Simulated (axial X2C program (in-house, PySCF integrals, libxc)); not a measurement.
Relativistic diatomic calculation, with input and output: RuF

- system: RuF, single determinant with M_S = 3/2 and |Λ| = 2 (not the lowest found).
- method: PBE0, spin-free X2C-1e, Ru dyall-cv3z, F dyall-av3z (cores contracted) (axial X2C program (in-house, PySCF integrals, libxc))

## Input
```
{"zs": [44, 9], "q": 0, "bas": ["dyall-cv3z", "dyall-av3z"], "levels": ["PBE0", "HF", "LDA"], "cc": true, "r0": 1.89, "thr": -2.0, "nmax": 90, "npts": 10, "nst": 2, "ntry": 6}
```

The line is the task of a batch: nuclear charges, charge, bases, the levels to run, a first guess of the distance and further settings. This report covers PBE0 without spin-orbit coupling. The log is that of the reference distance 1.907 Å.

Hardware: 1 thread of Arm Neoverse V2, 24 GiB of memory available, shared host.

The run was one of a batch that the task file lists, launched with:
```bash
python <driver script> task.json out
```

## The program's output
```
spin-free X2C-1e  PBE0
basis functions 204  fitting functions 945  grid points 5076
iter        total energy     max residual
   1      -4628.810818380     5.14e+00
   2      -4629.930038247     1.58e-01
   3      -4629.952201109     6.54e-02
   4      -4629.960622063     6.25e-02
   5      -4629.965011612     1.34e-02
   6      -4629.965886078     1.32e-02
   7      -4629.966125450     4.97e-03
   8      -4629.966153122     5.82e-04
   9      -4629.966154949     6.47e-04
  10      -4629.966155506     3.38e-05
  11      -4629.966155533     2.63e-05
  12      -4629.966155559     2.29e-05
  13      -4629.966155569     1.50e-05
converged
one-electron -6605.15479395  Coulomb 2010.19542343  exact exchange -35.62649628  xc functional -109.26711390  nuclear repulsion 109.88682513
```

## The points of the curve

| R (Å) | E (hartree) | dipole (D; origin at the first atom, positive when the second is positive) | highest filled (eV) | lowest empty (eV) |
| --- | --- | --- | --- | --- |
| 1.735 | −4629.954149 | −3.50 | −5.39 | −2.87 |
| 1.793 | −4629.961552 | −3.93 | −5.45 | −3.00 |
| 1.850 | −4629.965243 | −4.33 | −5.52 | −3.11 |
| 1.907 | −4629.966156 | −4.71 | −5.60 | −3.20 |
| 1.974 | −4629.964659 | −5.12 | −5.71 | −3.30 |
| 2.041 | −4629.961206 | −5.51 | −5.82 | −3.39 |
| 2.126 | −4629.954891 | −5.98 | −5.97 | −3.49 |

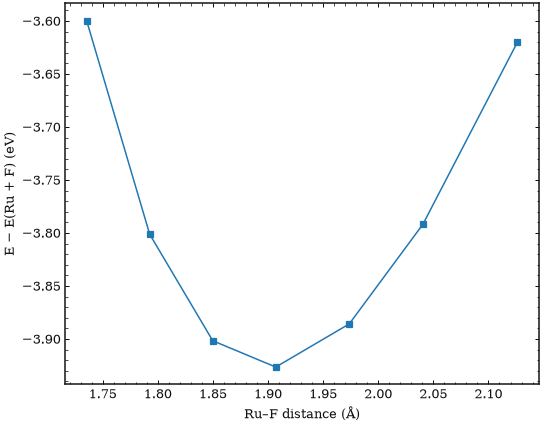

*Energy at 7 bond lengths, for one set of occupations held fixed; the line joins the points.*

A polynomial of degree 5 through 7 points gives rₑ = 1.901 Å, ωₑ = 546.3 cm⁻¹, ωₑxₑ = 2.9 cm⁻¹ and Bₑ = 0.2913 cm⁻¹. The minimum lies 3.93 eV below Ru + F, each computed as one determinant at the same level.

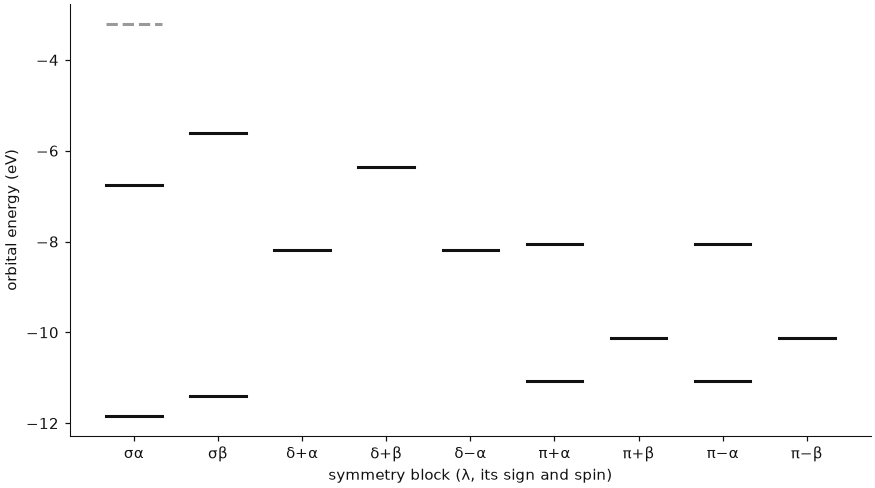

*Orbital energies near the frontier at 1.91 Å, filled (solid) and empty (dashed); a label such as π−α means λ = −1 and α spin.*

The highest filled orbital (σβ; 56 % Ru d, 29 % Ru s) lies at −5.60 eV, the lowest empty one (σα; 55 % Ru s, 26 % Ru p) at −3.20 eV.

## Key numbers

- outcome: converged
- bond length rₑ: 1.901 Å
- ωₑ: 546.3 cm⁻¹
- energy at the minimum: −4629.96617 hartree
- depth below the fragments: 3.93 eV
- largest ⟨S²⟩ along the curve: 3.80
- wall time: 8.2 s
- peak memory: 0.97 GiB

## Remarks

Caveats: 7 of the 10 points asked for were kept.
